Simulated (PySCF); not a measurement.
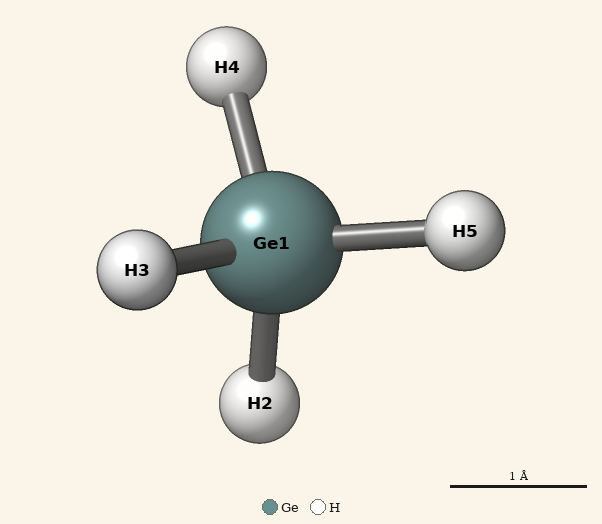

The atoms are numbered. The computed structure is the end point of a PBE0-D3(BJ)/def2-SVP optimisation. No frequency run is at hand to confirm it as a minimum.

List the bonds and their lengths.

```
  bond  length (Å)
Ge1–H2       1.537
Ge1–H3       1.537
Ge1–H4       1.537
Ge1–H5       1.537
```

The PBE0-D3(BJ)/def2-SVP geometry optimisation behind this (5 atoms in its input) took 2.8 s of wall time on one thread (processor not recorded).
